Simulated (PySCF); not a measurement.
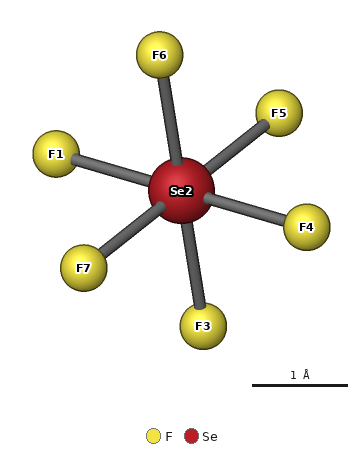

Figure 1. The structure (ball-and-stick view, seen at a tilt; atoms are numbered from 1 in the order of the input).

**Two runs on SeF6**

System: SeF6, charge +1, multiplicity 2.
Method of run A: UKS PBE0-D4/def2-TZVPP (PySCF 2.14.0).

The geometry comes from this level: PBE0-D4/def2-TZVPP. Text and figures count atoms from 1; the logs count them from 0 in places.

**Input file, run A**
```python
import json, numpy as np
from pyscf import gto, scf, dft, mp, cc, lib
mol = gto.M(atom="""
F     -0.242519     1.288415    -1.064138
Se     0.000030    -0.000302     0.000082
F      1.597716     0.494618     0.234039
F      0.242518    -1.289035     1.064299
F     -0.490785     0.972522     1.290081
F     -1.597657    -0.495269    -0.233804
F      0.490873    -0.973123    -1.289910
""", basis='def2-TZVPP', charge=1, spin=1, verbose=3, max_memory=7000)
def mean_field(mol):
    mf = dft.UKS(mol, xc='pbe0').density_fit()
    mf.grids.level = 3
    mf.disp = "d4"
    mf.conv_tol = 1e-9; mf.chkfile = None; mf.max_cycle = 100
    return mf
last = {}
def solved(mol):
    mf = mean_field(mol); mf.kernel(last.get('dm'))
    if not mf.converged: mf = mf.newton().run(mf.mo_coeff, mf.mo_occ).undo_soscf()
    for _ in range(2 if mol.verbose or not last else 0):   # follow an internal instability downhill
        mo, _, stable, _ = mf.stability(return_status=True)
        if stable: break
        mf.kernel(mf.make_rdm1(mo, mf.mo_occ))
        if not mf.converged: mf = mf.newton().run(mf.mo_coeff, mf.mo_occ).undo_soscf()
    assert mf.converged
    last['dm'] = mf.make_rdm1()
    return mf
out = {}
def energy(mol, gradient=False):
    mf = out['mf'] = solved(mol)
    e = mf.e_tot
    out.update(e=e, ref=mf.e_tot)
    if not gradient: return e
    return e, mf.nuc_grad_method().kernel()
print('Total energy: %.8f Eh' % energy(mol))
mf = out.pop('mf')
out['s2'] = mf.spin_square()[0]
out['dipole'] = mf.dip_moment(unit='Debye').tolist()
out['x'] = mol.atom_coords(unit='angstrom').tolist()
json.dump(out, open('result.json', 'w'))
```

Launched with:
```bash
OMP_NUM_THREADS=4 python input.py
```

Hardware: 4 threads of Intel Xeon (Sapphire Rapids), 64 GiB of memory available, shared host.

**Output (run A)**
```
WARN: HOMO -0.488611517663893 >= LUMO -0.488611517663894
converged SCF energy = -2999.41845695421  <S^2> = 0.75465418  2S+1 = 2.0046488
<class 'pyscf.df.df_jk.DFUKS'> wavefunction has an internal instability
converged SCF energy = -2999.418747154  <S^2> = 0.75439436  2S+1 = 2.0043895
<class 'pyscf.df.df_jk.DFUKS'> wavefunction is stable in the internal stability analysis
Total energy: -2999.41874715 Eh
WARN: System has nonzero charge 1; the dipole moment is origin-dependent.
Location of origin: [0. 0. 0.]
Dipole moment(X, Y, Z, Debye):  0.00013, -0.00174,  0.00052
```

The input of run B differs as follows (lines with − go, lines with + come):
```diff
-    mf = dft.UKS(mol, xc='pbe0').density_fit()
+    mf = dft.UKS(mol, xc='b3lyp').density_fit()
```

What does this change do to the results?

The total energies belong to different methods, so their difference says nothing on which is more stable or more accurate. The functional changes from PBE0 to b3lyp.

**Output (run B)**
```
WARN: HOMO -0.482542750773696 >= LUMO -0.482542750773698
converged SCF energy = -3000.29457062143  <S^2> = 0.75376572  2S+1 = 2.0037622
<class 'pyscf.df.df_jk.DFUKS'> wavefunction has an internal instability
converged SCF energy = -3000.29507650547  <S^2> = 0.75357673  2S+1 = 2.0035735
<class 'pyscf.df.df_jk.DFUKS'> wavefunction is stable in the internal stability analysis
Total energy: -3000.29507651 Eh
WARN: System has nonzero charge 1; the dipole moment is origin-dependent.
Location of origin: [0. 0. 0.]
Dipole moment(X, Y, Z, Debye):  0.00002, -0.00161,  0.00034
```

**The two runs side by side**

```tsv
quantity	run A	run B
outcome	converged	converged
total energy (hartree)	−2999.418747	−3000.295077
⟨S²⟩	0.754	0.754
wall time (shared host)	6.1 min	6.9 min
```
